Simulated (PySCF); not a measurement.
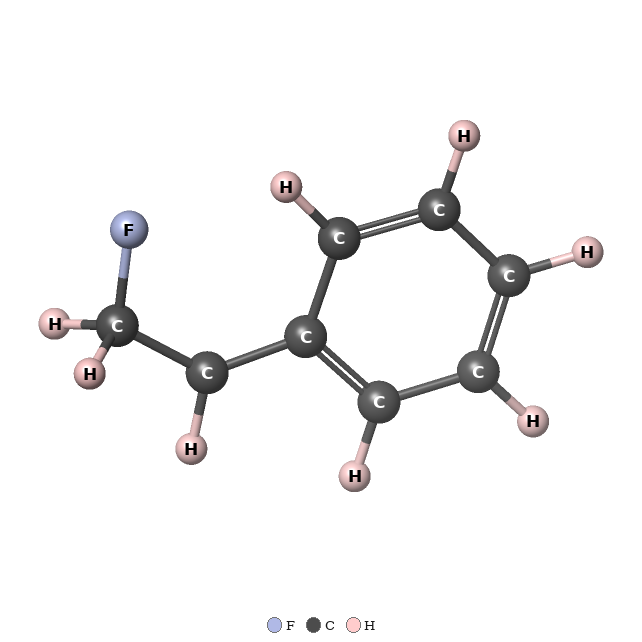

Charge +1, singlet. The geometry was computed by an optimisation with GFN2-xTB. No frequency run is at hand to confirm it as a minimum. Level of theory: CAM-B3LYP/def2-SVPD, gas phase (PySCF 2.14.0). Excitations: vertical, linear response.

Predict the main results.

The species is C8H8F(+) (`FC[CH+]c1ccccc1`).
- HOMO energy (Kohn–Sham orbital): −13.81 eV
- LUMO energy (Kohn–Sham orbital): −7.56 eV
- HOMO–LUMO gap: 6.25 eV
- mean static polarisability: 95.4 bohr³
- lowest vertical singlet excitation: 3.32 eV
- its oscillator strength: 0.031
- brightest of the 8 lowest singlets: 4.57 eV
- its oscillator strength: 0.53

Timing: the TDDFT CAM-B3LYP/def2-SVPD run behind this (17 atoms in its input) took 3.9 min on one thread of Intel Xeon at 2.5 GHz, with a peak memory of 1.1 GiB. The host was shared, so the time is rough.
